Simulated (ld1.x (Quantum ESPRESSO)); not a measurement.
# An RRKJ potential for nickel, from input to tests, part 2 of 2

Aim: build the potential from the settings below, then test how well it stands in for the atom: other configurations, scattering, ghost states and the plane-wave cutoff that it needs.

ld1.x (Quantum ESPRESSO) 7.5; PBEsol, scalar-relativistic. The steps go on from the part before.

**3. Configuration tests**

File Ni.test.in:

```
 &input
   title='Ni', zed=28., rel=1, dft='PBESOL', iswitch=2,
   config='[Ar] 3d8 4s2 4p0'
 /
 &test
   file_pseudo='Ni.UPF', nconf=8,
   configts(1)='3s2 3p6 3d8 4s2 4p0',
   configts(2)='3s2 3p6 3d8 4s1 4p0',
   configts(3)='3s2 3p6 3d8 4s0 4p0',
   configts(4)='3s2 3p6 3d7 4s0 4p0',
   configts(5)='3s2 3p6 3d7 4s2 4p1',
   configts(6)='3s2 3p6 3d6 4s0 4p0',
   configts(7)='3s2 3p6 3d9 4s1 4p0',
   configts(8)='3s2 3p6 3d7 4s2 4p0'
 /
```

Started as:

```bash
ld1.x < Ni.test.in > Ni.test.out
```

Ni.test.out, the pseudopotential blocks:

```text
     ---------------------- Testing the pseudopotential ----------------------

     Ni
     scalar relativistic calculation

     atomic number is 28.00   valence charge is 18.00
     dft =PBESOL   lsd =0 sic =0 latt =0  beta=0.20 tr2=1.0E-14
     mesh =1195 r(mesh) =  98.77016 xmin = -7.00 dx = 0.01250

     n l     nl             e AE (Ry)        e PS (Ry)    De AE-PS (Ry)
     1 0     3S   1( 2.00)       -8.14198       -8.14197       -0.00000
     2 1     3P   1( 6.00)       -5.23711       -5.23712        0.00002
     3 2     3D   1( 8.00)       -0.65417       -0.65418        0.00001
     2 0     4S   1( 2.00)       -0.41616       -0.41078       -0.00537  !
     3 1     4P   1( 0.00)       -0.08762       -0.08537       -0.00226

     eps = 4.7E-15  iter = 25

     Etot =   -3038.473244 Ry,   -1519.236622 Ha,  -41340.534517 eV
     Etotps =  -338.350206 Ry,    -169.175103 Ha,   -4603.489065 eV

     Ekin =     191.130778 Ry,      95.565389 Ha,    2600.466705 eV
     Encl =    -838.961228 Ry,    -419.480614 Ha,  -11414.649006 eV
     Ehrt =     293.235675 Ry,     146.617838 Ha,    3989.674609 eV
     Ecxc =     -34.656329 Ry,     -17.328164 Ha,    -471.523377 eV
     (Ecc =      -0.954818 Ry,      -0.477409 Ha,     -12.990962 eV)
     Epseu=      50.900898 Ry,      25.450449 Ha,     692.542004 eV

     ---------------------- End of pseudopotential test ----------------------

     ---------------------- Testing the pseudopotential ----------------------

     Ni
     scalar relativistic calculation

     atomic number is 28.00   valence charge is 18.00
     dft =PBESOL   lsd =0 sic =0 latt =0  beta=0.20 tr2=1.0E-14
     mesh =1195 r(mesh) =  98.77016 xmin = -7.00 dx = 0.01250

     n l     nl             e AE (Ry)        e PS (Ry)    De AE-PS (Ry)
     1 0     3S   1( 2.00)       -8.81180       -8.82176        0.00995  !
     2 1     3P   1( 6.00)       -5.90798       -5.91759        0.00962  !
     3 2     3D   1( 8.00)       -1.31961       -1.33010        0.01049  !
     2 0     4S   1( 1.00)       -0.96845       -0.98628        0.01783  !
     3 1     4P   1( 0.00)       -0.55314       -0.57626        0.02312  !

     eps = 7.6E-15  iter = 25

     Etot =   -3037.787020 Ry,   -1518.893510 Ha,  -41331.197968 eV
     Etotps =  -337.658853 Ry,    -168.829427 Ha,   -4594.082740 eV
     dEtot_ae =       0.686224 Ry
     dEtot_ps =       0.691352 Ry,   Delta E=      -0.005128 Ry

     Ekin =     191.653798 Ry,      95.826899 Ha,    2607.582760 eV
     Encl =    -826.938352 Ry,    -413.469176 Ha,  -11251.069454 eV
     Ehrt =     281.450560 Ry,     140.725280 Ha,    3829.329950 eV
     Ecxc =     -34.165465 Ry,     -17.082732 Ha,    -464.844829 eV
     (Ecc =      -0.954818 Ry,      -0.477409 Ha,     -12.990962 eV)
     Epseu=      50.340606 Ry,      25.170303 Ha,     684.918833 eV

     ---------------------- End of pseudopotential test ----------------------

     ---------------------- Testing the pseudopotential ----------------------

     Ni
     scalar relativistic calculation

     atomic number is 28.00   valence charge is 18.00
     dft =PBESOL   lsd =0 sic =0 latt =0  beta=0.20 tr2=1.0E-14
     mesh =1195 r(mesh) =  98.77016 xmin = -7.00 dx = 0.01250

     n l     nl             e AE (Ry)        e PS (Ry)    De AE-PS (Ry)
     1 0     3S   1( 2.00)       -9.58546       -9.60602        0.02056  !
     2 1     3P   1( 6.00)       -6.68239       -6.70222        0.01983  !
     3 2     3D   1( 8.00)       -2.08291       -2.10606        0.02315  !
     2 0     4S   1( 0.00)       -1.57641       -1.63145        0.05504  !
     3 1     4P   1( 0.00)       -1.08772       -1.15496        0.06724  !

     eps = 6.5E-15  iter = 16

     Etot =   -3036.518386 Ry,   -1518.259193 Ha,  -41313.937317 eV
     Etotps =  -336.354553 Ry,    -168.177277 Ha,   -4576.336831 eV
     dEtot_ae =       1.954858 Ry
     dEtot_ps =       1.995652 Ry,   Delta E=      -0.040794 Ry

     Ekin =     192.261562 Ry,      96.130781 Ha,    2615.851807 eV
     Encl =    -813.021843 Ry,    -406.510922 Ha,  -11061.725699 eV
     Ehrt =     268.574683 Ry,     134.287341 Ha,    3654.144713 eV
     Ecxc =     -33.625437 Ry,     -16.812718 Ha,    -457.497374 eV
     (Ecc =      -0.954818 Ry,      -0.477409 Ha,     -12.990962 eV)
     Epseu=      49.456482 Ry,      24.728241 Ha,     672.889722 eV

     ---------------------- End of pseudopotential test ----------------------

     ---------------------- Testing the pseudopotential ----------------------

     Ni
     scalar relativistic calculation

     atomic number is 28.00   valence charge is 18.00
     dft =PBESOL   lsd =0 sic =0 latt =0  beta=0.20 tr2=1.0E-14
     mesh =1195 r(mesh) =  98.77016 xmin = -7.00 dx = 0.01250

     n l     nl             e AE (Ry)        e PS (Ry)    De AE-PS (Ry)
     1 0     3S   1( 2.00)      -11.04312      -11.06365        0.02053  !
     2 1     3P   1( 6.00)       -8.12347       -8.14387        0.02039  !
     3 2     3D   1( 7.00)       -3.45662       -3.47749        0.02088  !
     2 0     4S   1( 0.00)       -2.43992       -2.50411        0.06419  !
     3 1     4P   1( 0.00)       -1.84973       -1.92729        0.07756  !

     eps = 4.7E-15  iter = 15

     Etot =   -3033.766837 Ry,   -1516.883419 Ha,  -41276.500594 eV
     Etotps =  -333.580728 Ry,    -166.790364 Ha,   -4538.597014 eV
     dEtot_ae =       4.706407 Ry
     dEtot_ps =       4.769478 Ry,   Delta E=      -0.063071 Ry

     Ekin =     186.821447 Ry,      93.410723 Ha,    2541.835275 eV
     Encl =    -785.050371 Ry,    -392.525185 Ha,  -10681.154432 eV
     Ehrt =     246.348104 Ry,     123.174052 Ha,    3351.736709 eV
     Ecxc =     -32.227186 Ry,     -16.113593 Ha,    -438.473209 eV
     (Ecc =      -0.954818 Ry,      -0.477409 Ha,     -12.990962 eV)
     Epseu=      50.527278 Ry,      25.263639 Ha,     687.458643 eV

     ---------------------- End of pseudopotential test ----------------------

     ---------------------- Testing the pseudopotential ----------------------

     Ni
     scalar relativistic calculation

     atomic number is 28.00   valence charge is 18.00
     dft =PBESOL   lsd =0 sic =0 latt =0  beta=0.20 tr2=1.0E-14
     mesh =1195 r(mesh) =  98.77016 xmin = -7.00 dx = 0.01250

     n l     nl             e AE (Ry)        e PS (Ry)    De AE-PS (Ry)
     1 0     3S   1( 2.00)       -8.75066       -8.75488        0.00422
     2 1     3P   1( 6.00)       -5.83227       -5.83683        0.00457
     3 2     3D   1( 7.00)       -1.19199       -1.19302        0.00103
     2 0     4S   1( 2.00)       -0.59447       -0.58307       -0.01140  !
     3 1     4P   1( 1.00)       -0.19200       -0.18031       -0.01168  !

     eps = 2.8E-15  iter = 28

     Etot =   -3037.695744 Ry,   -1518.847872 Ha,  -41329.956093 eV
     Etotps =  -337.565302 Ry,    -168.782651 Ha,   -4592.809905 eV
     dEtot_ae =       0.777500 Ry
     dEtot_ps =       0.784904 Ry,   Delta E=      -0.007404 Ry

     Ekin =     186.662468 Ry,      93.331234 Ha,    2539.672261 eV
     Encl =    -826.526167 Ry,    -413.263083 Ha,  -11245.461384 eV
     Ehrt =     283.722203 Ry,     141.861101 Ha,    3860.237225 eV
     Ecxc =     -33.907182 Ry,     -16.953591 Ha,    -461.330716 eV
     (Ecc =      -0.954818 Ry,      -0.477409 Ha,     -12.990962 eV)
     Epseu=      52.483376 Ry,      26.241688 Ha,     714.072709 eV

     ---------------------- End of pseudopotential test ----------------------

     ---------------------- Testing the pseudopotential ----------------------

     Ni
     scalar relativistic calculation

     atomic number is 28.00   valence charge is 18.00
     dft =PBESOL   lsd =0 sic =0 latt =0  beta=0.20 tr2=1.0E-14
     mesh =1195 r(mesh) =  98.77016 xmin = -7.00 dx = 0.01250

     n l     nl             e AE (Ry)        e PS (Ry)    De AE-PS (Ry)
     1 0     3S   1( 2.00)      -12.69658      -12.71839        0.02181  !
     2 1     3P   1( 6.00)       -9.75639       -9.77886        0.02247  !
     3 2     3D   1( 6.00)       -5.02992       -5.04625        0.01633  !
     2 0     4S   1( 0.00)       -3.40905       -3.47955        0.07050  !
     3 1     4P   1( 0.00)       -2.72761       -2.80572        0.07811  !

     eps = 1.7E-15  iter = 14

     Etot =   -3029.539189 Ry,   -1514.769595 Ha,  -41218.980514 eV
     Etotps =  -329.333928 Ry,    -164.666964 Ha,   -4480.816361 eV
     dEtot_ae =       8.934054 Ry
     dEtot_ps =       9.016277 Ry,   Delta E=      -0.082223 Ry

     Ekin =     178.904036 Ry,      89.452018 Ha,    2434.113418 eV
     Encl =    -752.268491 Ry,    -376.134245 Ha,  -10235.134232 eV
     Ehrt =     222.562618 Ry,     111.281309 Ha,    3028.118677 eV
     Ecxc =     -30.578325 Ry,     -15.289162 Ha,    -416.039303 eV
     (Ecc =      -0.954818 Ry,      -0.477409 Ha,     -12.990962 eV)
     Epseu=      52.046233 Ry,      26.023117 Ha,     708.125078 eV

     ---------------------- End of pseudopotential test ----------------------

     ---------------------- Testing the pseudopotential ----------------------

     Ni
     scalar relativistic calculation

     atomic number is 28.00   valence charge is 18.00
     dft =PBESOL   lsd =0 sic =0 latt =0  beta=0.20 tr2=1.0E-14
     mesh =1195 r(mesh) =  98.77016 xmin = -7.00 dx = 0.01250

     n l     nl             e AE (Ry)        e PS (Ry)    De AE-PS (Ry)
     1 0     3S   1( 2.00)       -7.77052       -7.77201        0.00149
     2 1     3P   1( 6.00)       -4.87533       -4.87649        0.00117
     3 2     3D   1( 9.00)       -0.34286       -0.34603        0.00316
     2 0     4S   1( 1.00)       -0.33024       -0.33371        0.00346
     3 1     4P   1( 0.00)       -0.05116       -0.05489        0.00372

     eps = 7.3E-15  iter = 52

     Etot =   -3038.591457 Ry,   -1519.295729 Ha,  -41342.142892 eV
     Etotps =  -338.470595 Ry,    -169.235297 Ha,   -4605.127045 eV
     dEtot_ae =      -0.118213 Ry
     dEtot_ps =      -0.120389 Ry,   Delta E=       0.002176 Ry

     Ekin =     194.417091 Ry,      97.208546 Ha,    2645.179280 eV
     Encl =    -846.344074 Ry,    -423.172037 Ha,  -11515.097748 eV
     Ehrt =     299.040417 Ry,     149.520208 Ha,    4068.652143 eV
     Ecxc =     -35.124793 Ry,     -17.562396 Ha,    -477.897154 eV
     (Ecc =      -0.954818 Ry,      -0.477409 Ha,     -12.990962 eV)
     Epseu=      49.540764 Ry,      24.770382 Ha,     674.036434 eV

     ---------------------- End of pseudopotential test ----------------------

     ---------------------- Testing the pseudopotential ----------------------

     Ni
     scalar relativistic calculation

     atomic number is 28.00   valence charge is 18.00
     dft =PBESOL   lsd =0 sic =0 latt =0  beta=0.20 tr2=1.0E-14
     mesh =1195 r(mesh) =  98.77016 xmin = -7.00 dx = 0.01250

     n l     nl             e AE (Ry)        e PS (Ry)    De AE-PS (Ry)
     1 0     3S   1( 2.00)       -9.32653       -9.33525        0.00872  !
     2 1     3P   1( 6.00)       -6.40837       -6.41730        0.00893  !
     3 2     3D   1( 7.00)       -1.76634       -1.77189        0.00555  !
     2 0     4S   1( 2.00)       -1.10409       -1.10637        0.00228
     3 1     4P   1( 0.00)       -0.64347       -0.64965        0.00619  !

     eps = 9.5E-15  iter = 24

     Etot =   -3037.286252 Ry,   -1518.643126 Ha,  -41324.384668 eV
     Etotps =  -337.159932 Ry,    -168.579966 Ha,   -4587.294572 eV
     dEtot_ae =       1.186992 Ry
     dEtot_ps =       1.190273 Ry,   Delta E=      -0.003281 Ry

     Ekin =     186.346018 Ry,      93.173009 Ha,    2535.366729 eV
     Encl =    -816.173911 Ry,    -408.086955 Ha,  -11104.611764 eV
     Ehrt =     273.681249 Ry,     136.840625 Ha,    3723.623089 eV
     Ecxc =     -33.480575 Ry,     -16.740288 Ha,    -455.526433 eV
     (Ecc =      -0.954818 Ry,      -0.477409 Ha,     -12.990962 eV)
     Epseu=      52.467287 Ry,      26.233644 Ha,     713.853806 eV

     ---------------------- End of pseudopotential test ----------------------
```

The tests as a table, with energies relative to 3s2 3p6 3d8 4s2 4p0.

```csv
valence configuration,charge,ΔE all-electron (eV),error AE − PS (meV)
3s2 3p6 3d8 4s1 4p0,+1,9.337,-70
3s2 3p6 3d8 4s0 4p0,+2,26.597,-555
3s2 3p6 3d7 4s0 4p0,+3,64.034,-858
3s2 3p6 3d7 4s2 4p1,0,10.578,-101
3s2 3p6 3d6 4s0 4p0,+4,121.554,-1119
3s2 3p6 3d9 4s1 4p0,0,-1.608,+30
3s2 3p6 3d7 4s2 4p0,+1,16.150,-45
```

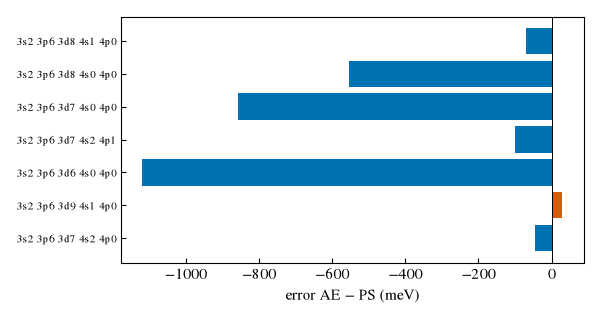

Error of the potential in each test configuration.

**4. Logarithmic derivatives**

Taken from the files of the generation run. The phase is arctan(r·u′/u) with u = r·R, unwrapped, with energies in Ry. A pole is an energy at which the radial function vanishes at the test radius. The pseudo phase is shifted by a multiple of π to meet the all-electron one at the reference energy. Levels narrower than the energy grid can be missing from the poles. The last column is the largest difference on the grid between −1 and +1 Ry.

```tsv
channel	radius (bohr)	reference (Ry)	poles AE	poles PS	window around the reference with phases within 0.05 rad (Ry)	largest difference near zero (rad)
s	1.21	-8.14	-6.33	-6.31	below 4.7	0.006
p	1.21	-5.24	-3.12	-3.09	the whole range	0.009
d	1.21	-0.65	1.80	1.91	the whole range	0.006
```

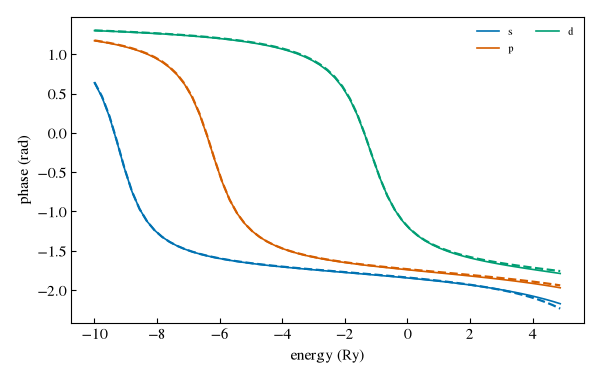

Phases by channel: all-electron solid, pseudo dashed.

**5. Cutoff and ghost test in a Bessel basis**

A separate test, outside the generator: the pseudo-atom's Hamiltonian at the reference potential is diagonalised in spherical Bessel functions j_l(qr) that vanish at 20 bohr, with q² up to the cutoff.

All-electron valence levels (Ry): 3s -8.1420, 4s -0.4162, 3p -5.2371, 4p -0.0876, 3d -0.6542. The lowest levels of each channel (Ry) by cutoff; the last column sums, over occupied levels, occupation times the distance from the level at 400 Ry. A positive value at high cutoff is not a bound level.

| cutoff (Ry) | s #1 | s #2 | p #1 | p #2 | d #1 | f #1 | Σ f·Δε (mRy) |
| --- | --- | --- | --- | --- | --- | --- | --- |
| 8 | -6.5284 | -0.2885 | -1.3945 | 0.0005 | 0.0637 | 0.1135 | 32271.0 |
| 18 | -7.4727 | -0.3914 | -3.2590 | -0.0379 | 0.0633 | 0.1135 | 18986.1 |
| 35 | -7.5295 | -0.3984 | -4.8473 | -0.0748 | 0.0628 | 0.1135 | 9324.6 |
| 55 | -7.7832 | -0.4042 | -5.1954 | -0.0841 | 0.0595 | 0.1135 | 6690.4 |
| 90 | -8.0702 | -0.4099 | -5.2302 | -0.0853 | -0.3192 | 0.1135 | 2867.1 |
| 140 | -8.1408 | -0.4108 | -5.2359 | -0.0853 | -0.6315 | 0.1135 | 191.4 |
| 200 | -8.1417 | -0.4108 | -5.2370 | -0.0853 | -0.6539 | 0.1135 | 3.8 |
| 230 | -8.1419 | -0.4108 | -5.2371 | -0.0853 | -0.6540 | 0.1135 | 2.6 |
| 400 | -8.1421 | -0.4108 | -5.2372 | -0.0853 | -0.6542 | 0.1135 | 0.0 |

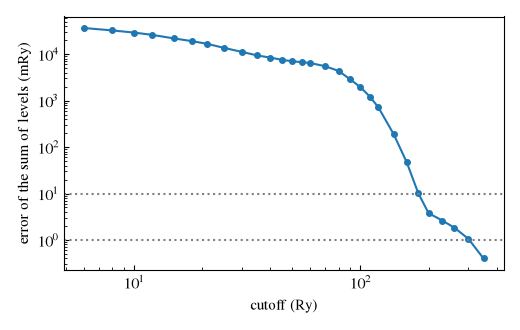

Occupation-weighted error of the valence levels against the cutoff; the dotted lines mark 10 and 1 mRy.

The sum stays within 10 mRy from 200 Ry and within 1 mRy only somewhere over 300 Ry. The sum leaves out empty levels, which can need more. Ghost test: no level below the all-electron spectrum of its channel (s, p, d, f tested).

**6. Results**

The summary covers parts 1 to 2.

| quantity | value |
| --- | --- |
| cutoffs for 10 and 1 mRy, occupied levels | 200 Ry and over 300 Ry |
| bound ghosts | none found |
| largest miss of a reference level | 73 meV (4s) |
| largest test error (AE − PS) | -1119 meV, for 3s2 3p6 3d6 4s0 4p0 |
| largest phase difference near zero energy, channels read | 0.009 rad |

**Reading.** Already in the reference configuration the 4s level is off by 73 meV; it has no partial wave or projector of its own. The worst unpolarised test, 3s2 3p6 3d6 4s0 4p0, is off by 1119 meV on 121.6 eV; by total energies transferability rates as poor. That test lies far up in energy; among those under 40 eV, nearer to bonding, the largest error is 555 meV. By its cutoff, 200 Ry for the looser tolerance, it is very hard. The tighter tolerance needs over 300 Ry, and converged work needs a cutoff nearer that. The slowest occupied level is 3d: taken alone it needs 200 Ry to come within 1 mRy, against 160 Ry for 3s. No bound ghost shows below the valence levels. Near zero energy the phases of the channels with partial waves agree within 0.009 rad. These are tests on the free atom; a crystal test is still owed.

Timing: the run behind this took 3.1 s (wall time) on one thread of Intel Xeon Platinum 8488C. The machine was shared, so the time is rough.
